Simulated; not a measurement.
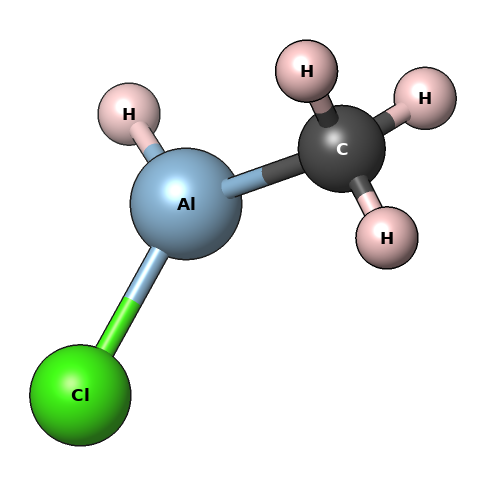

The picture comes from a calculation with the program.

Ball-and-stick drawing of a structure. Every bond is drawn as one stick, whatever its order.

Geometry: relaxed with PBE0-D4/def2-TZVP with one coordinate held away from its value at the minimum.

> Which formula does it have?

CH₄AlCl, 7 atoms: 1 carbon, 4 hydrogen, 1 aluminium and 1 chlorine.

> Give a SMILES string for it.

[CH3][AlH][Cl]

> How many bonds of each kind are drawn?

3 C–H, 1 C–Al, 1 Al–Cl, 1 Al–H.

The run behind this (7 atoms in its input) took 14 s of wall time on 2 threads (processor not recorded). The program was a development build.
